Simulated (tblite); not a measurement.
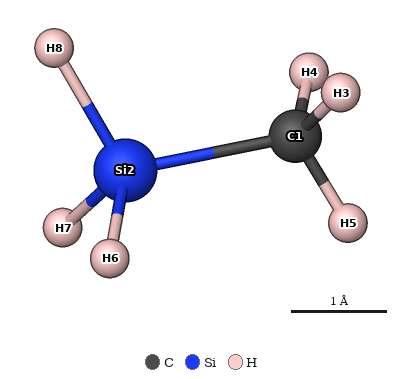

Figure 1. The structure as given in the input (ball-and-stick view, seen at a tilt; atoms are numbered from 1 in the order of the input).

# Geometry relaxation of CH₆Si (charge +1) (part 1 of 2)

CH₆Si, charge +1, multiplicity 2, computed with GFN2-xTB geometry optimisation, gas phase (tblite 0.8.0).

**Input file**
```
{"job": {"kind": "relax", "xc": "GFN2-xTB", "basis": "xTB"}, "charge": 1, "multiplicity": 2}
C     -0.966200    -0.119100     0.016400
Si     0.872900     0.114100    -0.053700
H     -1.421200     0.578400     0.742300
H     -1.250200    -1.122300     0.305100
H     -1.428600     0.071500    -0.956800
H      1.231600     1.495400    -0.454700
H      1.501300    -0.840900    -1.016700
H      1.496100    -0.140400     1.320400
```

The first line tells a small driver script what to run in tblite; the rest is the geometry in Å.

Launched with:
```bash
OMP_NUM_THREADS=1 python <driver script> task.json out
```

**Output**
```
step      E/eV     max force
  0    -173.86248    1.337
  1    -173.90846    1.006
  2    -173.97020    0.578
  3    -174.01010    0.561
  4    -174.04187    0.927
  5    -174.05847    0.505
  6    -174.07353    0.254
  7    -174.08059    0.292
  8    -174.08717    0.340
  9    -174.09286    0.282
 10    -174.09848    0.227
 11    -174.10297    0.256
 12    -174.10708    0.273
 13    -174.11029    0.157
 14    -174.11238    0.154
 15    -174.11386    0.128
 16    -174.11449    0.073
 17    -174.11468    0.041
 18    -174.11483    0.049
 19    -174.11515    0.100
 20    -174.11628    0.257
 21    -174.11816    0.882
 22    -174.12239    0.614
 23    -174.13342    0.452
 24    -174.10539    0.850
 25    -174.15025    0.455
 26    -174.15641    0.154
 27    -174.16007    0.141
 28    -174.16280    0.143
 29    -174.16663    0.163
 30    -174.17046    0.188
 31    -174.17410    0.162
 32    -174.17799    0.177
 33    -174.18200    0.195
 34    -174.18620    0.177
 35    -174.19066    0.211
 36    -174.19581    0.227
 37    -174.20070    0.196
 38    -174.20459    0.186
 39    -174.20857    0.214
 40    -174.21437    0.276
 41    -174.22308    0.310
 42    -174.23326    0.286
 43    -174.24039    0.304
 44    -174.24739    0.211
 45    -174.25000    0.165
 46    -174.25240    0.140
 47    -174.25654    0.163
 48    -174.26143    0.210
 49    -174.26555    0.177
 50    -174.26745    0.086
 51    -174.26792    0.077
 52    -174.26818    0.038
 53    -174.26832    0.026
 54    -174.26845    0.019
 55    -174.26848    0.011
 56    -174.26849    0.007
```

**Trajectory as extended XYZ (Å, eV, eV/Å), 57 frames, from step=0 to step=56**
```
8
Properties=species:S:1:pos:R:3:forces:R:3 step=0 energy=-173.86248
C    -0.9662   -0.1191    0.0164   -1.3070   0.2440   0.1410
Si    0.8729    0.1141   -0.0537    1.3140   0.0330   0.2010
H    -1.4212    0.5784    0.7423    0.2030  -0.1770  -0.1930
H    -1.2502   -1.1223    0.3051   -0.0380  -0.3230   0.1170
H    -1.4286    0.0715   -0.9568    0.0760   0.0300  -0.0170
H     1.2316    1.4954   -0.4547    0.0550   0.0900   0.0450
H     1.5013   -0.8409   -1.0167   -0.1110  -0.0070   0.0230
H     1.4961   -0.1404    1.3204   -0.1930   0.1100  -0.3170
8
Properties=species:S:1:pos:R:3:forces:R:3 step=1 energy=-173.90846
C    -0.9848   -0.1156    0.0184   -0.7520  -0.0990   0.0200
Si    0.8917    0.1145   -0.0508    0.9910   0.0050   0.1730
H    -1.4183    0.5759    0.7395    0.0650   0.0890   0.0670
H    -1.2507   -1.1269    0.3067    0.0450  -0.2180   0.0960
H    -1.4275    0.0719   -0.9570    0.0430   0.0810  -0.1610
H     1.2324    1.4967   -0.4540   -0.0250   0.1110   0.0290
H     1.4997   -0.8410   -1.0163   -0.1570  -0.0470  -0.0090
H     1.4933   -0.1388    1.3159   -0.2090   0.0770  -0.2150
8
Properties=species:S:1:pos:R:3:forces:R:3 step=2 energy=-173.97020
C    -1.0225   -0.1179    0.0201   -0.1140  -0.3100  -0.1040
Si    0.9387    0.1149   -0.0428    0.5720   0.0800  -0.0040
H    -1.4144    0.5782    0.7409   -0.0130   0.2990   0.2770
H    -1.2492   -1.1375    0.3112    0.1110  -0.1450   0.0720
H    -1.4253    0.0753   -0.9634    0.0260   0.1060  -0.2760
H     1.2318    1.5016   -0.4526   -0.1660   0.1050   0.0070
H     1.4929   -0.8429   -1.0165   -0.2410  -0.1340  -0.1050
H     1.4839   -0.1351    1.3055   -0.1750  -0.0020   0.1330
8
Properties=species:S:1:pos:R:3:forces:R:3 step=3 energy=-174.01010
C    -1.0570   -0.1256    0.0194    0.0550  -0.1680  -0.0450
Si    0.9908    0.1175   -0.0367    0.3390   0.2340  -0.2930
H    -1.4111    0.5861    0.7476    0.0430   0.1910   0.1720
H    -1.2457   -1.1498    0.3166    0.1190  -0.0880   0.0350
H    -1.4228    0.0802   -0.9745    0.0380   0.0700  -0.2220
H     1.2274    1.5079   -0.4513   -0.2520   0.0810  -0.0150
H     1.4817   -0.8475   -1.0192   -0.2650  -0.2090  -0.1770
H     1.4725   -0.1322    1.3006   -0.0760  -0.1090   0.5450
8
Properties=species:S:1:pos:R:3:forces:R:3 step=4 energy=-174.04187
C    -1.1041   -0.1364    0.0188    0.2920   0.0560   0.0350
Si    1.0673    0.1267   -0.0363   -0.0820   0.3160  -0.6040
H    -1.4046    0.5982    0.7576    0.0420  -0.0530  -0.0470
H    -1.2390   -1.1680    0.3242    0.0520   0.0780  -0.0420
H    -1.4185    0.0877   -0.9925    0.0370  -0.0270   0.0180
H     1.2166    1.5176   -0.4498   -0.2200   0.1200  -0.0520
H     1.4618   -0.8581   -1.0266   -0.1680  -0.2630  -0.2060
H     1.4564   -0.1311    1.3070    0.0460  -0.2270   0.8980
8
Properties=species:S:1:pos:R:3:forces:R:3 step=5 energy=-174.05847
C    -1.1033   -0.1371    0.0189    0.2700   0.1010   0.0220
Si    1.0720    0.1315   -0.0441   -0.0120   0.1290  -0.1820
H    -1.4038    0.5990    0.7583    0.0550  -0.0880  -0.0770
H    -1.2376   -1.1684    0.3243    0.0490   0.0770  -0.0400
H    -1.4177    0.0880   -0.9940    0.0560  -0.0420   0.0720
H     1.2127    1.5200   -0.4504   -0.1850   0.1950  -0.0820
H     1.4579   -0.8625   -1.0299   -0.1580  -0.2290  -0.1910
H     1.4556   -0.1340    1.3194   -0.0750  -0.1430   0.4780
8
Properties=species:S:1:pos:R:3:forces:R:3 step=6 energy=-174.07353
C    -1.0980   -0.1358    0.0192    0.2430   0.0460  -0.0140
Si    1.0801    0.1377   -0.0518    0.0540  -0.0820   0.1810
H    -1.4014    0.5982    0.7576    0.0540  -0.0650  -0.0560
H    -1.2349   -1.1678    0.3238    0.0600   0.1030  -0.0430
H    -1.4154    0.0877   -0.9943    0.0780  -0.0420   0.1020
H     1.2045    1.5279   -0.4531   -0.1420   0.1920  -0.0860
H     1.4496   -0.8721   -1.0378   -0.1630  -0.1090  -0.0930
H     1.4513   -0.1391    1.3386   -0.1840  -0.0420   0.0090
8
Properties=species:S:1:pos:R:3:forces:R:3 step=7 energy=-174.08059
C    -1.0893   -0.1342    0.0191    0.1990   0.0100  -0.0210
Si    1.0834    0.1396   -0.0535    0.0830  -0.1130   0.2560
H    -1.3992    0.5964    0.7561    0.0600  -0.0240  -0.0220
H    -1.2324   -1.1650    0.3225    0.0760   0.0750  -0.0300
H    -1.4127    0.0865   -0.9921    0.0890  -0.0240   0.0670
H     1.1975    1.5352   -0.4561   -0.1230   0.0900  -0.0560
H     1.4424   -0.8790   -1.0435   -0.1700  -0.0160  -0.0100
H     1.4461   -0.1429    1.3498   -0.2140   0.0030  -0.1850
8
Properties=species:S:1:pos:R:3:forces:R:3 step=8 energy=-174.08717
C    -1.0783   -0.1325    0.0188    0.1500  -0.0090  -0.0190
Si    1.0908    0.1407   -0.0522    0.0500  -0.0830   0.2170
H    -1.3955    0.5945    0.7543    0.0680   0.0170   0.0100
H    -1.2281   -1.1615    0.3209    0.0940   0.0280  -0.0120
H    -1.4080    0.0852   -0.9894    0.0950  -0.0020   0.0140
H     1.1875    1.5440   -0.4599   -0.0980  -0.0540  -0.0090
H     1.4309   -0.8866   -1.0495   -0.1630   0.0750   0.0770
H     1.4365   -0.1470    1.3594   -0.1950   0.0290  -0.2770
8
Properties=species:S:1:pos:R:3:forces:R:3 step=9 energy=-174.09286
C    -1.0640   -0.1304    0.0184    0.0670  -0.0270  -0.0110
Si    1.0935    0.1402   -0.0481    0.0100  -0.0070   0.0910
H    -1.3912    0.5923    0.7523    0.0840   0.0570   0.0400
H    -1.2230   -1.1572    0.3189    0.1150  -0.0280   0.0090
H    -1.4025    0.0836   -0.9860    0.1010   0.0240  -0.0510
H     1.1777    1.5491   -0.4632   -0.0770  -0.1680   0.0340
H     1.4193   -0.8908   -1.0526   -0.1510   0.1210   0.1260
H     1.4260   -0.1502    1.3626   -0.1480   0.0280  -0.2380
8
Properties=species:S:1:pos:R:3:forces:R:3 step=10 energy=-174.09848
C    -1.0510   -0.1288    0.0180   -0.0050  -0.0260  -0.0020
Si    1.0988    0.1400   -0.0428   -0.0890   0.0620  -0.0840
H    -1.3848    0.5915    0.7512    0.0970   0.0710   0.0460
H    -1.2155   -1.1542    0.3174    0.1260  -0.0640   0.0230
H    -1.3947    0.0828   -0.9842    0.1020   0.0400  -0.0870
H     1.1664    1.5508   -0.4656   -0.0460  -0.2150   0.0580
H     1.4042   -0.8927   -1.0531   -0.1190   0.1260   0.1360
H     1.4123   -0.1527    1.3614   -0.0660   0.0060  -0.0900
8
Properties=species:S:1:pos:R:3:forces:R:3 step=11 energy=-174.10297
C    -1.0385   -0.1273    0.0177   -0.0900  -0.0290   0.0040
Si    1.0961    0.1398   -0.0393   -0.1330   0.1070  -0.1910
H    -1.3784    0.5913    0.7504    0.1070   0.0700   0.0410
H    -1.2077   -1.1520    0.3162    0.1300  -0.0800   0.0300
H    -1.3870    0.0824   -0.9831    0.1020   0.0490  -0.1020
H     1.1579    1.5472   -0.4664   -0.0240  -0.1680   0.0530
H     1.3919   -0.8905   -1.0499   -0.0880   0.0740   0.0890
H     1.4015   -0.1542    1.3567   -0.0040  -0.0220   0.0750
8
Properties=species:S:1:pos:R:3:forces:R:3 step=12 energy=-174.10708
C    -1.0321   -0.1271    0.0174   -0.1070  -0.0160   0.0090
Si    1.0965    0.1418   -0.0389   -0.1930   0.0720  -0.1790
H    -1.3699    0.5931    0.7510    0.0990   0.0400   0.0160
H    -1.1976   -1.1526    0.3162    0.1080  -0.0630   0.0250
H    -1.3776    0.0834   -0.9850    0.0890   0.0380  -0.0720
H     1.1489    1.5421   -0.4662    0.0100  -0.0450   0.0200
H     1.3775   -0.8882   -1.0462   -0.0440   0.0070   0.0180
H     1.3901   -0.1559    1.3540    0.0390  -0.0330   0.1640
8
Properties=species:S:1:pos:R:3:forces:R:3 step=13 energy=-174.11029
C    -1.0253   -0.1266    0.0172   -0.1330  -0.0230   0.0040
Si    1.0877    0.1436   -0.0407   -0.1510   0.0150  -0.0410
H    -1.3617    0.5946    0.7512    0.0810   0.0220   0.0040
H    -1.1878   -1.1531    0.3161    0.0800  -0.0470   0.0210
H    -1.3686    0.0845   -0.9866    0.0740   0.0280  -0.0450
H     1.1426    1.5368   -0.4660    0.0320   0.0880  -0.0190
H     1.3664   -0.8854   -1.0424   -0.0170  -0.0620  -0.0580
H     1.3824   -0.1578    1.3535    0.0340  -0.0210   0.1340
8
Properties=species:S:1:pos:R:3:forces:R:3 step=14 energy=-174.11238
C    -1.0261   -0.1274    0.0171   -0.0730  -0.0170  -0.0030
Si    1.0840    0.1457   -0.0427   -0.1220  -0.0460   0.0750
H    -1.3549    0.5966    0.7520    0.0480   0.0010  -0.0060
H    -1.1801   -1.1552    0.3169    0.0410  -0.0230   0.0110
H    -1.3615    0.0860   -0.9895    0.0460   0.0100  -0.0100
H     1.1387    1.5361   -0.4662    0.0470   0.1420  -0.0360
H     1.3582   -0.8858   -1.0419   -0.0050  -0.0690  -0.0730
H     1.3775   -0.1594    1.3565    0.0170   0.0030   0.0420
8
Properties=species:S:1:pos:R:3:forces:R:3 step=15 energy=-174.11386
C    -1.0255   -0.1278    0.0170   -0.0370  -0.0250  -0.0090
Si    1.0747    0.1458   -0.0429   -0.0330  -0.0360   0.1180
H    -1.3496    0.5975    0.7520    0.0180  -0.0010  -0.0010
H    -1.1742   -1.1563    0.3173    0.0090  -0.0160   0.0070
H    -1.3560    0.0870   -0.9909    0.0180   0.0010  -0.0030
H     1.1375    1.5375   -0.4670    0.0470   0.1060  -0.0240
H     1.3535   -0.8867   -1.0424   -0.0160  -0.0500  -0.0560
H     1.3754   -0.1604    1.3592   -0.0060   0.0220  -0.0320
8
Properties=species:S:1:pos:R:3:forces:R:3 step=16 energy=-174.11449
C    -1.0278   -0.1288    0.0169    0.0130  -0.0170  -0.0090
Si    1.0722    0.1458   -0.0415   -0.0050  -0.0100   0.0720
H    -1.3472    0.5982    0.7523    0.0000  -0.0080  -0.0030
H    -1.1718   -1.1576    0.3178   -0.0120  -0.0100   0.0020
H    -1.3536    0.0876   -0.9921   -0.0020  -0.0070   0.0020
H     1.1380    1.5403   -0.4676    0.0430   0.0400  -0.0030
H     1.3512   -0.8884   -1.0440   -0.0300  -0.0110  -0.0170
H     1.3746   -0.1605    1.3606   -0.0070   0.0250  -0.0440
8
Properties=species:S:1:pos:R:3:forces:R:3 step=17 energy=-174.11468
C    -1.0275   -0.1291    0.0167    0.0160  -0.0160  -0.0060
Si    1.0704    0.1456   -0.0400    0.0100   0.0180   0.0190
H    -1.3465    0.5980    0.7521   -0.0020  -0.0100  -0.0040
H    -1.1713   -1.1580    0.3179   -0.0160  -0.0120   0.0010
H    -1.3529    0.0875   -0.9922   -0.0080  -0.0090  -0.0020
H     1.1389    1.5415   -0.4678    0.0400   0.0040   0.0090
H     1.3501   -0.8888   -1.0445   -0.0390   0.0050   0.0010
H     1.3744   -0.1601    1.3602   -0.0010   0.0190  -0.0170
8
Properties=species:S:1:pos:R:3:forces:R:3 step=18 energy=-174.11483
C    -1.0273   -0.1297    0.0165    0.0180  -0.0130  -0.0040
Si    1.0701    0.1459   -0.0388    0.0070   0.0320  -0.0240
H    -1.3460    0.5978    0.7520    0.0000  -0.0140  -0.0080
H    -1.1713   -1.1585    0.3180   -0.0180  -0.0100  -0.0010
H    -1.3526    0.0873   -0.9923   -0.0090  -0.0110  -0.0020
H     1.1402    1.5423   -0.4678    0.0390  -0.0130   0.0150
H     1.3485   -0.8890   -1.0448   -0.0450   0.0150   0.0130
H     1.3742   -0.1595    1.3596    0.0080   0.0130   0.0110
8
Properties=species:S:1:pos:R:3:forces:R:3 step=19 energy=-174.11515
C    -1.0263   -0.1312    0.0159    0.0130  -0.0090   0.0000
Si    1.0690    0.1472   -0.0368    0.0040   0.0520  -0.0850
H    -1.3449    0.5969    0.7514    0.0050  -0.0220  -0.0140
H    -1.1715   -1.1597    0.3181   -0.0200  -0.0070  -0.0060
H    -1.3520    0.0867   -0.9926   -0.0110  -0.0170   0.0000
H     1.1437    1.5438   -0.4673    0.0420  -0.0320   0.0220
H     1.3441   -0.8891   -1.0451   -0.0550   0.0290   0.0270
H     1.3738   -0.1580    1.3588    0.0210   0.0050   0.0570
8
Properties=species:S:1:pos:R:3:forces:R:3 step=20 energy=-174.11628
C    -1.0226   -0.1368    0.0139    0.0070   0.0050   0.0120
Si    1.0648    0.1526   -0.0311   -0.0100   0.1000  -0.2360
H    -1.3408    0.5935    0.7493    0.0180  -0.0460  -0.0310
H    -1.1726   -1.1643    0.3185   -0.0290   0.0040  -0.0220
H    -1.3500    0.0841   -0.9939   -0.0140  -0.0380   0.0080
H     1.1570    1.5487   -0.4655    0.0540  -0.0780   0.0360
H     1.3272   -0.8888   -1.0459   -0.0810   0.0680   0.0620
H     1.3727   -0.1525    1.3570    0.0550  -0.0160   0.1710
8
Properties=species:S:1:pos:R:3:forces:R:3 step=21 energy=-174.11816
C    -1.0035   -0.1631    0.0043    0.0310   0.1110   0.0690
Si    1.0425    0.1797   -0.0073   -0.1060   0.2500  -0.8390
H    -1.3209    0.5763    0.7387    0.0340  -0.1470  -0.0890
H    -1.1783   -1.1858    0.3195   -0.0560   0.0590  -0.0910
H    -1.3408    0.0707   -0.9993   -0.0380  -0.1320   0.0490
H     1.2222    1.5714   -0.4563    0.0740  -0.2760   0.0730
H     1.2454   -0.8861   -1.0487   -0.1330   0.2430   0.1870
H     1.3691   -0.1264    1.3515    0.1940  -0.1080   0.6400
8
Properties=species:S:1:pos:R:3:forces:R:3 step=22 energy=-174.12239
C    -1.0056   -0.1562    0.0067   -0.0170   0.0430   0.0460
Si    1.0445    0.1734   -0.0149   -0.0390   0.2140  -0.5740
H    -1.3272    0.5792    0.7406    0.0430  -0.1030  -0.0590
H    -1.1789   -1.1797    0.3186   -0.0430   0.0380  -0.0690
H    -1.3447    0.0728   -0.9969   -0.0190  -0.1010   0.0270
H     1.2088    1.5647   -0.4582    0.0800  -0.2030   0.0540
H     1.2666   -0.8853   -1.0473   -0.1350   0.1770   0.1290
H     1.3723   -0.1324    1.3537    0.1300  -0.0650   0.4460
8
Properties=species:S:1:pos:R:3:forces:R:3 step=23 energy=-174.13342
C    -0.9915   -0.1650    0.0034   -0.1120   0.0060   0.0390
Si    1.0263    0.1858   -0.0126    0.0500   0.1950  -0.4050
H    -1.3237    0.5684    0.7347    0.0510  -0.0810  -0.0250
H    -1.1873   -1.1852    0.3166   -0.0180   0.0420  -0.0750
H    -1.3463    0.0635   -0.9958    0.0010  -0.1120   0.0160
H     1.2418    1.5695   -0.4536    0.0890  -0.1990   0.0290
H     1.2381   -0.8791   -1.0462   -0.1440   0.1780   0.0810
H     1.3783   -0.1213    1.3560    0.0820  -0.0290   0.3400
8
Properties=species:S:1:pos:R:3:forces:R:3 step=24 energy=-174.10539
C    -0.9353   -0.2232   -0.0163   -0.8420   0.1120   0.0250
Si    0.9520    0.2619    0.0059    0.8060   0.0240   0.0340
H    -1.3005    0.5095    0.7042   -0.0830  -0.0420   0.1030
H    -1.2348   -1.2258    0.3076    0.2860   0.1910  -0.1460
H    -1.3539    0.0107   -0.9968    0.0670  -0.1910   0.0520
H     1.4373    1.6015   -0.4263   -0.1590  -0.5080  -0.0030
H     1.0626   -0.8453   -1.0438    0.0270   0.3230   0.0150
H     1.4083   -0.0528    1.3678   -0.1010   0.0910  -0.0800
8
Properties=species:S:1:pos:R:3:forces:R:3 step=25 energy=-174.15025
C    -0.9921   -0.1859   -0.0017   -0.0250   0.0840  -0.0070
Si    1.0258    0.2179   -0.0213   -0.0690  -0.3410   0.2930
H    -1.3275    0.5454    0.7261    0.0250  -0.0030   0.0580
H    -1.2178   -1.1996    0.3114    0.0950   0.0030  -0.0550
H    -1.3630    0.0398   -0.9964    0.0500  -0.0960  -0.0020
H     1.3210    1.5724   -0.4411    0.1120   0.1420  -0.1220
H     1.1878   -0.8590   -1.0436   -0.0910   0.1330  -0.0290
H     1.4016   -0.0944    1.3690   -0.0950   0.0790  -0.1350
8
Properties=species:S:1:pos:R:3:forces:R:3 step=26 energy=-174.15641
C    -0.9835   -0.1877   -0.0035   -0.0360   0.0480   0.0220
Si    1.0129    0.2170   -0.0125    0.0320  -0.0840   0.0480
H    -1.3156    0.5446    0.7251   -0.0240  -0.0130   0.0540
H    -1.2062   -1.2025    0.3112    0.0520   0.0330  -0.0690
H    -1.3510    0.0386   -0.9983   -0.0090  -0.1030  -0.0150
H     1.3232    1.5763   -0.4423    0.0790  -0.0520  -0.0630
H     1.1649   -0.8575   -1.0429   -0.0700   0.1340  -0.0310
H     1.3910   -0.0922    1.3655   -0.0240   0.0380   0.0540
8
Properties=species:S:1:pos:R:3:forces:R:3 step=27 energy=-174.16007
C    -0.9764   -0.1957   -0.0064   -0.0650   0.0490   0.0190
Si    1.0043    0.2266   -0.0076    0.0720  -0.0410   0.0410
H    -1.3105    0.5355    0.7218   -0.0600   0.0060   0.0730
H    -1.2097   -1.2090    0.3085    0.0780   0.0390  -0.0660
H    -1.3499    0.0283   -0.9995   -0.0200  -0.0930  -0.0200
H     1.3541    1.5795   -0.4392    0.0490  -0.1150  -0.0590
H     1.1317   -0.8483   -1.0420   -0.0340   0.1220  -0.0620
H     1.3921   -0.0803    1.3668   -0.0210   0.0320   0.0730
8
Properties=species:S:1:pos:R:3:forces:R:3 step=28 energy=-174.16280
C    -0.9740   -0.2001   -0.0079   -0.0610   0.0440   0.0140
Si    1.0019    0.2323   -0.0049    0.0690  -0.0180   0.0800
H    -1.3091    0.5291    0.7211   -0.0850   0.0240   0.0770
H    -1.2118   -1.2129    0.3051    0.0960   0.0270  -0.0460
H    -1.3509    0.0187   -1.0008   -0.0240  -0.0640  -0.0220
H     1.3777    1.5787   -0.4379    0.0330  -0.1250  -0.0620
H     1.1087   -0.8382   -1.0419   -0.0010   0.0830  -0.1050
H     1.3934   -0.0710    1.3695   -0.0280   0.0280   0.0640
8
Properties=species:S:1:pos:R:3:forces:R:3 step=29 energy=-174.16663
C    -0.9749   -0.2016   -0.0084   -0.0150   0.0270   0.0060
Si    1.0038    0.2352   -0.0014    0.0170   0.0170   0.1230
H    -1.3107    0.5237    0.7234   -0.1070   0.0380   0.0570
H    -1.2108   -1.2154    0.2998    0.1010  -0.0040  -0.0040
H    -1.3529    0.0068   -1.0029   -0.0270  -0.0060  -0.0160
H     1.4007    1.5733   -0.4392    0.0280  -0.1070  -0.0640
H     1.0869   -0.8239   -1.0441    0.0350   0.0160  -0.1580
H     1.3935   -0.0616    1.3750   -0.0330   0.0190   0.0570
```

The GFN2-xTB geometry optimisation behind this (8 atoms in its input) took 0.17 s of wall time on one thread of AMD EPYC 7B13. The host was shared with other jobs.
